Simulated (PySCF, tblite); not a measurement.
**C₄H₉AlGeO: geometry, infrared bands and NMR shifts**

Wanted: the infrared bands and NMR shifts of C₄H₉AlGeO (`C[O][AlH][C@@H]1C=[CH][GeH2]1`), by calculation.

The runs use tblite 0.8.0 and PySCF 2.14.0, with density-fitted response routines of our own; the level of theory stands in each step. All values are computed, except where a source is named. Atoms count from 0, in the outputs and in this text.

### Step 1. Starting geometry

16 atoms, charge 0, multiplicity 1; geometry from: force field or distance geometry start.

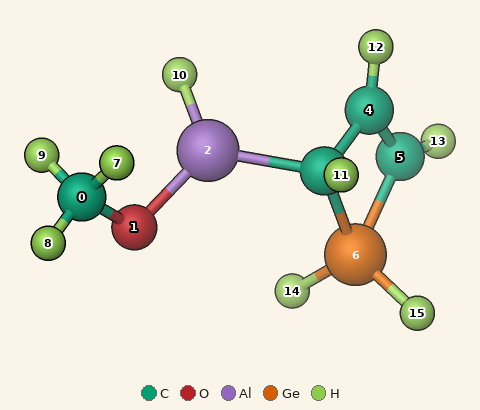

As it starts; carbon teal, oxygen red, aluminium purple, germanium orange, hydrogen green, atoms numbered.

### Step 2. Optimising the geometry with GFN2-xTB

What the job is given:

```
{"job": {"kind": "relax", "xc": "GFN2-xTB", "basis": "xTB"}, "charge": 0, "multiplicity": 1}
C      3.274500     0.170900     0.215700
O      2.097000     0.771200    -0.225100
Al     0.777700    -0.492700    -0.118300
C     -0.924500    -0.166900     0.887100
C     -1.960500    -1.120500     0.444500
C     -2.802200    -0.248800    -0.143100
Ge    -1.817500     1.349800     0.200600
H      3.028800    -0.475300     1.104900
H      4.043200     0.898800     0.539700
H      3.661500    -0.485900    -0.567500
H      0.822900    -1.689900    -1.181000
H     -0.735100    -0.203000     1.993900
H     -2.036700    -2.201200     0.543900
H     -3.738100    -0.427000    -0.648100
H     -1.202700     2.050100    -1.027500
H     -2.495800     2.279100     1.236400
```

The run is started by

```bash
$ OMP_NUM_THREADS=1 python probes_run.py task.json out
```

This one command runs all jobs of the session in turn.

The log of the run:

```text
step      E/eV     max force
  0    -547.72149    4.495
  1    -548.11926    1.506
  2    -548.30053    0.725
  3    -548.38093    0.914
  4    -548.43247    0.719
  5    -548.48060    0.665
  6    -548.51070    0.446
  7    -548.54605    0.662
  8    -548.56838    0.624
  9    -548.58951    0.442
 10    -548.60861    0.460
 11    -548.63527    0.510
 12    -548.66994    0.595
 13    -548.70522    0.657
 14    -548.74073    0.668
 15    -548.78838    0.606
 16    -548.84063    0.699
 17    -548.88702    0.717
 18    -548.94002    0.613
 19    -548.98654    0.534
 20    -549.01934    0.545
 21    -549.04866    0.713
 22    -549.08020    0.570
 23    -549.10888    0.349
 24    -549.13276    0.330
 25    -549.14909    0.408
 26    -549.16188    0.292
 27    -549.16870    0.167
 28    -549.17337    0.164
 29    -549.17712    0.164
 30    -549.17998    0.134
 31    -549.18212    0.126
 32    -549.18403    0.116
 33    -549.18578    0.111
 34    -549.18702    0.078
 35    -549.18768    0.072
 36    -549.18814    0.067
 37    -549.18861    0.066
 38    -549.18904    0.055
 39    -549.18929    0.033
 40    -549.18943    0.039
 41    -549.18956    0.036
 42    -549.18969    0.027
 43    -549.18980    0.020
 44    -549.18987    0.019
 45    -549.18992    0.020
 46    -549.19000    0.026
 47    -549.19011    0.029
 48    -549.19022    0.026
 49    -549.19030    0.020
 50    -549.19035    0.014
 51    -549.19038    0.017
 52    -549.19042    0.018
 53    -549.19046    0.023
 54    -549.19051    0.023
 55    -549.19055    0.017
 56    -549.19058    0.013
 57    -549.19061    0.012
 58    -549.19064    0.015
 59    -549.19067    0.015
 60    -549.19070    0.012
 61    -549.19073    0.013
 62    -549.19076    0.017
 63    -549.19079    0.020
 64    -549.19083    0.016
 65    -549.19087    0.015
 66    -549.19090    0.014
 67    -549.19093    0.014
 68    -549.19096    0.016
 69    -549.19099    0.014
 70    -549.19102    0.017
 71    -549.19106    0.017
 72    -549.19110    0.019
 73    -549.19116    0.021
 74    -549.19122    0.017
 75    -549.19126    0.013
 76    -549.19128    0.011
 77    -549.19130    0.012
 78    -549.19134    0.015
 79    -549.19140    0.019
 80    -549.19145    0.021
 81    -549.19151    0.019
 82    -549.19157    0.019
 83    -549.19166    0.025
 84    -549.19178    0.027
 85    -549.19190    0.029
 86    -549.19199    0.024
 87    -549.19206    0.019
 88    -549.19213    0.017
 89    -549.19219    0.015
 90    -549.19222    0.010
 91    -549.19224    0.011
 92    -549.19225    0.009
```

The steps of the relaxation: (not every step is listed)

| step | energy from step 0 (eV) | largest force (eV/Å) |
| --- | --- | --- |
| 0 | 0.0000 | 4.4953 |
| 1 | -0.3978 | 1.5062 |
| 2 | -0.5790 | 0.7250 |
| 3 | -0.6594 | 0.9140 |
| 4 | -0.7110 | 0.7192 |
| 5 | -0.7591 | 0.6648 |
| 6 | -0.7892 | 0.4457 |
| 7 | -0.8246 | 0.6622 |
| 8 | -0.8469 | 0.6237 |
| 15 | -1.0669 | 0.6064 |
| 22 | -1.3587 | 0.5702 |
| 29 | -1.4556 | 0.1640 |
| 36 | -1.4666 | 0.0666 |
| 43 | -1.4683 | 0.0203 |
| 50 | -1.4689 | 0.0145 |
| 57 | -1.4691 | 0.0118 |
| 64 | -1.4693 | 0.0158 |
| 71 | -1.4696 | 0.0175 |
| 78 | -1.4698 | 0.0148 |
| 85 | -1.4704 | 0.0285 |
| 87 | -1.4706 | 0.0192 |
| 88 | -1.4706 | 0.0171 |
| 89 | -1.4707 | 0.0150 |
| 90 | -1.4707 | 0.0100 |
| 91 | -1.4707 | 0.0110 |
| 92 | -1.4708 | 0.0091 |

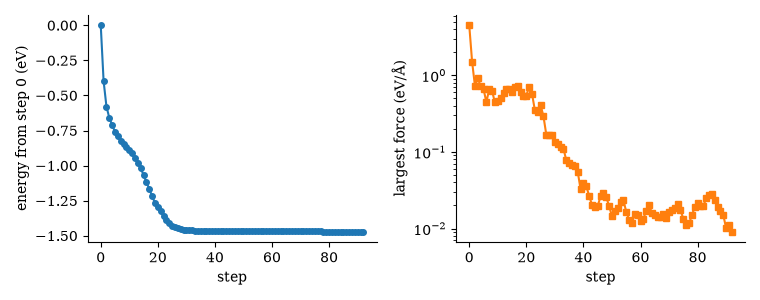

Energy and force, step by step.

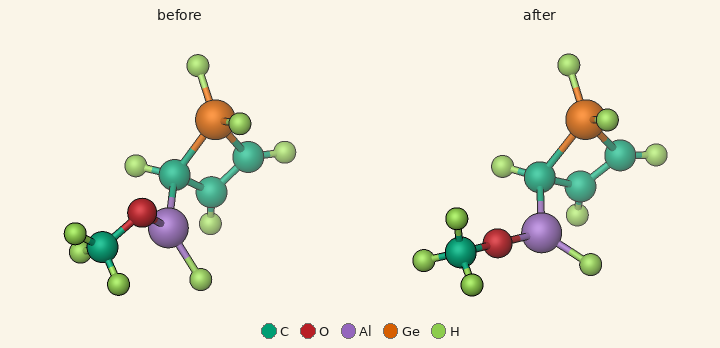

The geometry before (left) and after (right).

Close pairs (by a distance rule), those that changed most:

| bond | before (Å) | after (Å) | change (Å) |
| --- | --- | --- | --- |
| O1–Al2 | 1.830 | 1.645 | -0.186 |
| C3–Ge6 | 1.889 | 2.033 | +0.144 |
| Al2–H10 | 1.601 | 1.533 | -0.069 |
| C5–Ge6 | 1.909 | 1.951 | +0.043 |
| C0–H7 | 1.126 | 1.093 | -0.034 |
| Ge6–H15 | 1.548 | 1.519 | -0.029 |
| C3–H11 | 1.123 | 1.096 | -0.027 |
| C3–C4 | 1.476 | 1.497 | +0.021 |

The next job starts from the end point, and lists it.

### Step 3. Vibrational analysis with GFN2-xTB

What the job is given:

```
{"job": {"kind": "ir", "xc": "GFN2-xTB", "basis": "xTB"}, "charge": 0, "multiplicity": 1}
C      3.529810     0.115207     0.322797
O      2.200821    -0.252594     0.085309
Al     0.641221    -0.678663    -0.216042
C     -0.918451    -0.248499     0.946827
C     -2.110192    -1.033613     0.494682
C     -2.937395    -0.241603    -0.199445
Ge    -1.871244     1.356835     0.141425
H      3.873676    -0.320123     1.263971
H      3.610764     1.202957     0.382280
H      4.166173    -0.244134    -0.488372
H      0.364301    -1.304917    -1.587263
H     -0.765428    -0.244702     2.032390
H     -2.239686    -2.090343     0.696017
H     -3.841942    -0.537560    -0.706080
H     -1.250415     2.143685    -1.003034
H     -2.459612     2.387012     1.090611
```

The log of the run:

```text
mode    cm-1     km/mol
  1       9.7      1.21
  2      21.5      0.00
  3      29.8      0.04
  4      51.8      0.42
  5     130.6      0.19
  6     200.8      1.18
  7     209.6     17.59
  8     234.3      2.66
  9     381.6     13.72
 10     405.5      8.27
 11     445.1     89.95
 12     510.6     16.75
 13     520.2    109.14
 14     561.5     94.34
 15     570.2     62.45
 16     642.4     49.67
 17     713.3     38.06
 18     737.8    202.77
 19     768.2     31.74
 20     817.3    243.79
 21     866.6     49.60
 22     894.2     68.89
 23     996.0     21.81
 24    1050.6     14.08
 25    1092.4     18.39
 26    1139.2      0.33
 27    1142.6      0.37
 28    1215.9    294.46
 29    1237.1      2.99
 30    1416.3      1.15
 31    1479.3      2.65
 32    1480.5      3.58
 33    1570.7     29.12
 34    1799.6    381.78
 35    1825.9    215.16
 36    1892.5    647.88
 37    2862.9     38.55
 38    2959.6     34.81
 39    2963.2     32.33
 40    2975.0     44.39
 41    3014.7     66.34
 42    3062.7     67.63
```

Hardware: 1 thread of Arm Neoverse N1, shared host.

Which atoms move in the most intense modes:

| cm⁻¹ | km/mol | atoms |
| --- | --- | --- |
| 520 | 109.1 | H15 60 %, H14 13 % |
| 562 | 94.3 | C3 28 %, C5 22 %, Ge6 13 % |
| 738 | 202.8 | H13 42 %, H10 12 %, Al2 12 % |
| 817 | 243.8 | H15 38 %, H14 35 % |
| 1216 | 294.5 | O1 62 %, C0 32 % |
| 1800 | 381.8 | H14 60 %, H15 38 % |
| 1826 | 215.2 | H10 95 % |
| 1892 | 647.9 | H15 60 %, H14 38 % |

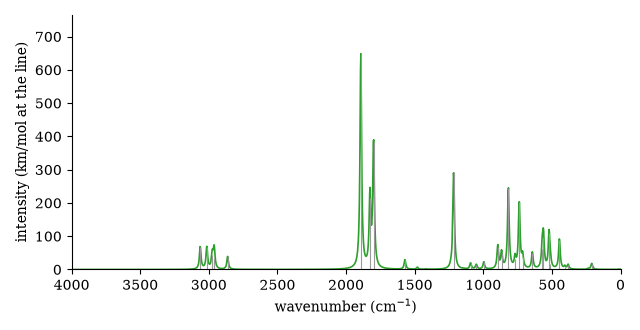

The infrared spectrum from these modes, unscaled. Lines are broadened to a width of 14 cm⁻¹ (Lorentzian).

### Step 4. Shielding tensors: PBE0/pcSseg-1

The job, as its differences from that of step 3:

```diff
@@ -1,2 +1,2 @@
-{"job": {"kind": "ir", "xc": "GFN2-xTB", "basis": "xTB"}, "charge": 0, "multiplicity": 1}
+{"job": {"kind": "nmr", "xc": "PBE0", "basis": "pcSseg-1"}, "charge": 0, "multiplicity": 1}
 C      3.529810     0.115207     0.322797
```

Method: GIAO PBE0/pcSseg-1 NMR shielding, non-relativistic, gas phase.

The log of the run:

```text
coarse grid: 61920 points
cycle   1  E = -2551.3908812813  dE =  9.059e-02  |g| = 1.175e+00  |ddm| = 3.763e+00
cycle   2  E = -2551.0834129170  dE =  3.075e-01  |g| = 1.666e+00  |ddm| = 1.915e+00
cycle   3  E = -2551.5538669737  dE = -4.705e-01  |g| = 2.844e-01  |ddm| = 1.447e+00
cycle   4  E = -2551.5666906678  dE = -1.282e-02  |g| = 8.588e-02  |ddm| = 2.151e-01
cycle   5  E = -2551.5676914885  dE = -1.001e-03  |g| = 2.031e-02  |ddm| = 7.495e-02
cycle   6  E = -2551.5678003335  dE = -1.088e-04  |g| = 6.284e-03  |ddm| = 2.548e-02
cycle   7  E = -2551.5678088445  dE = -8.511e-06  |g| = 1.169e-03  |ddm| = 5.975e-03
final grid: 129320 points
cycle   8  E = -2551.5678391340  dE =  2.285e-07  |g| = 1.629e-03  |ddm| = 2.976e-03
cycle   9  E = -2551.5678381343  dE =  9.997e-07  |g| = 2.606e-03  |ddm| = 3.749e-03
cycle  10  E = -2551.5678397036  dE = -1.569e-06  |g| = 3.331e-04  |ddm| = 2.409e-03
cycle  11  E = -2551.5678397314  dE = -2.776e-08  |g| = 4.041e-05  |ddm| = 3.224e-04
cycle  12  E = -2551.5678397316  dE = -2.547e-10  |g| = 7.853e-06  |ddm| = 4.024e-05
converged SCF energy = -2551.5678397316

GIAO shielding tensors (ppm)
atom      isotropic    diamagn.    paramagn.     s11        s22        s33       span
  0 C      130.079     238.083    -108.004    101.607    104.802    183.828     82.221
  1 O      286.076     403.796    -117.720    228.272    271.622    358.336    130.064
  2 Al     404.967     797.327    -392.360    349.480    382.882    482.540    133.060
  3 C      154.564     251.237     -96.673    131.307    153.959    178.425     47.119
  4 C       20.903     257.232    -236.329    -90.054     20.606    132.156    222.211
  5 C       49.411     258.626    -209.215    -50.963     59.519    139.677    190.640
  6 Ge    1460.636    2756.003   -1295.368   1361.143   1413.394   1607.370    246.227
  7 H       27.388      27.146       0.242     22.958     25.177     34.030     11.073
  8 H       27.426      28.139      -0.713     22.827     25.530     33.921     11.094
  9 H       27.240      26.613       0.627     22.994     24.934     33.791     10.797
 10 H       27.410      30.727      -3.317     23.685     25.600     32.944      9.259
 11 H       29.480      32.207      -2.726     25.795     27.784     34.862      9.066
 12 H       24.697      31.081      -6.384     23.028     25.009     26.056      3.028
 13 H       25.791      31.409      -5.618     24.264     24.932     28.176      3.912
 14 H       26.393      29.166      -2.773     20.327     22.221     36.632     16.305
 15 H       26.466      28.894      -2.428     20.859     21.366     37.173     16.314
```

Wall time 65 s (1 thread of Arm Neoverse N1, shared host); peak memory 1 GiB.

The references, computed at this level on geometries of the same kind, shield at (ppm): ¹H TMS 31.72, ¹³C TMS 186.9, ¹⁷O H2O 336.1, ⁷³Ge GeMe4 1331, ²⁷Al AlH4- 490.0. Their shielding less the atom's gives the shift. The references are single molecules in the gas phase, so shifts against H2O, NH3, PH3, H3PO4 or CFCl3 are not on the usual liquid scales and can be off by tens of ppm. Shifts against hydride references such as AlH4− lie on their own scale. Atoms listed in one row are averaged.

| atoms | environment | σ (ppm) | δ (ppm) |
| --- | --- | --- | --- |
| C4 | alkene CH | 20.9 | 166.0 |
| C5 | alkene CH | 49.4 | 137.5 |
| C0 | methyl carbon bonded to O | 130.1 | 56.8 |
| C3 | allylic sp3 CH bonded to Al and Ge | 154.6 | 32.4 |
| H12 | hydrogen on an alkene CH | 24.70 | 7.02 |
| H13 | hydrogen on an alkene CH | 25.79 | 5.93 |
| H14 | hydrogen on a germanium bonded to 2 C, in a 4-membered ring | 26.39 | 5.32 |
| H15 | hydrogen on a germanium bonded to 2 C, in a 4-membered ring | 26.47 | 5.25 |
| H7, H8, H9 | hydrogen on a methyl carbon bonded to O | 27.35 | 4.37 |
| H10 | hydrogen on an aluminium bonded to C, O | 27.41 | 4.31 |
| H11 | hydrogen on an allylic sp3 CH bonded to Al and Ge | 29.48 | 2.24 |
| O1 | oxygen bonded to C, Al | 286.1 | 50.0 |
| Al2 | aluminium bonded to C, O, H | 405.0 | 85.0 |
| Ge6 | germanium bonded to 2 C, 2 H, in a 4-membered ring | 1461 | -130 |

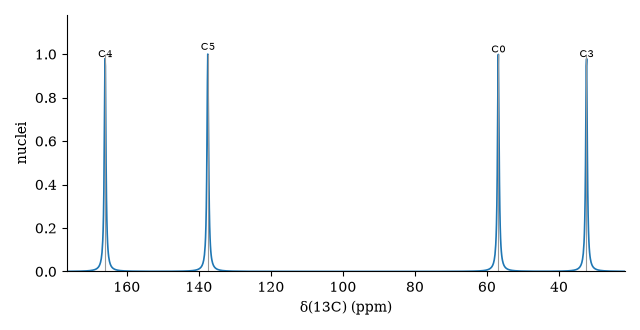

¹³C lines at the computed shifts, without couplings. Lines are broadened to a width of 0.53 ppm (Lorentzian).

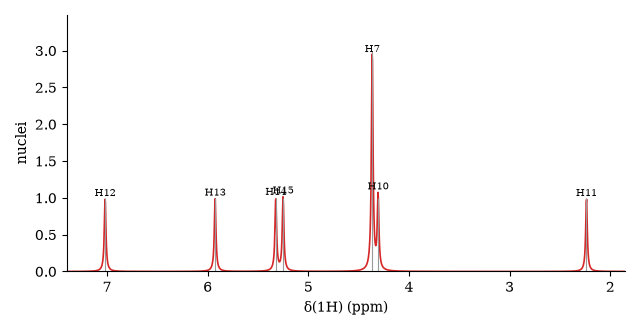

¹H lines at the computed shifts, without couplings. Lines are broadened to a width of 0.02 ppm (Lorentzian).

Charges from the same density, by scheme (e):

| atoms | Mulliken | IAO | Hirshfeld | ESP fit |
| --- | --- | --- | --- | --- |
| C0 | 0.04 | -0.18 | -0.03 | -0.22 |
| O1 | -0.76 | -0.65 | -0.30 | -0.46 |
| Al2 | 1.05 | 0.98 | 0.52 | 0.96 |
| C3 | -0.78 | -0.68 | -0.24 | -0.73 |
| C4 | -0.02 | -0.11 | -0.05 | 0.15 |
| C5 | -0.37 | -0.42 | -0.16 | -0.54 |
| Ge6 | 0.45 | 0.60 | 0.33 | 0.52 |

ESP fit charges:

C0 -0.22; O1 -0.46; Al2 0.96; C3 -0.73; C4 0.15; C5 -0.54; Ge6 0.52; H7 0.11; H8 0.12; H9 0.12; H10 -0.32; H11 0.19; H12 0.09; H13 0.20; H14 -0.10; H15 -0.08

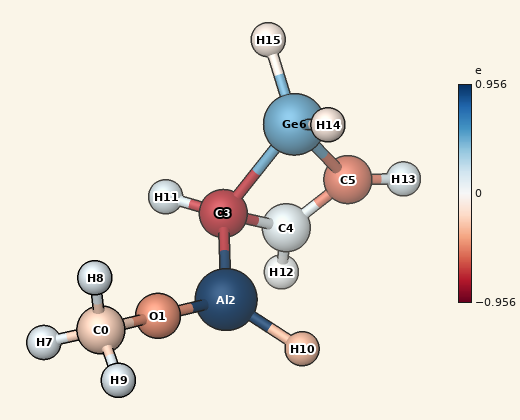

ESP fit charges, as colours on the atoms.

Mayer bond orders: C0–O1 0.88, O1–Al2 0.96, Al2–C3 0.76, C3–C4 0.95, C4–C5 1.75, C5–Ge6 0.94, Ge6–C3 0.91.

Ring of atoms C3, C4, C5, Ge6: NICS(0) 1.2, NICS(1) -1.7, NICS(1)zz 4.7 ppm (means of both faces).

### Step 5. Results

```
                                                              quantity                                         value
                             strongest single infrared mode (GFN2-xTB)                         1892 cm⁻¹, 648 km/mol
                                          zero-point energy (GFN2-xTB)                                 67.0 kcal/mol
                                ¹³C shifts against TMS (PBE0/pcSseg-1)                  166.0, 137.5, 56.8, 32.4 ppm
¹H shifts against TMS (PBE0/pcSseg-1, means over atoms taken as alike)  7.02, 5.93, 5.32, 5.25, 4.37, 4.31, 2.24 ppm
                                ¹⁷O shifts against H2O (PBE0/pcSseg-1)                                      50.0 ppm
                             ²⁷Al shifts against AlH4- (PBE0/pcSseg-1)                                      85.0 ppm
                             ⁷³Ge shifts against GeMe4 (PBE0/pcSseg-1)                                      -130 ppm
```

Relaxing lowered the energy by 1.471 eV in 92 steps; the close pair that moved most is O1–Al2, from 1.830 to 1.645 Å. No mode is imaginary among the 42: a minimum at this level. The strongest single mode, at 1892 cm⁻¹, moves mainly H15 and H14. GFN2-xTB is a fitted tight-binding method: band positions and strengths are rough. Its intensities can rank the bands wrongly. At PBE0/pcSseg-1: The largest span, 246 ppm, is at Ge6, where the paramagnetic term is -1295 ppm. Spin-orbit coupling is left out, which matters for shieldings and couplings at and beside the heavy atoms.
